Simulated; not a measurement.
Am⁸⁷⁺ (Z = 95, 8 electrons); electrons: [He] 2s2 2p4 (high spin). Level of theory: scalar-relativistic Kohn-Sham, r2SCAN, spin-polarised, spherical densities, finite nucleus. Computed with the in-house radial solver.

Wanted: the radial probability densities P² of 2p up, 2s up and 1s up.

1s up: outer maximum at 0.00766 bohr, ⟨r⟩ = 0.0130 bohr, 0 nodes, eigenvalue −135.9 keV; 2p up: outer maximum at 0.0389 bohr, ⟨r⟩ = 0.0499 bohr, 0 nodes, eigenvalue −29.10 keV; 2s up: outer maximum at 0.0454 bohr, ⟨r⟩ = 0.0535 bohr, 1 node, eigenvalue −33.27 keV.

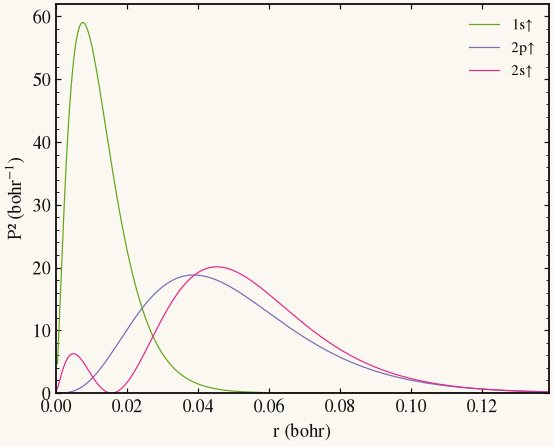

Cost: the run behind this took 0.08 s on one thread (processor not recorded).
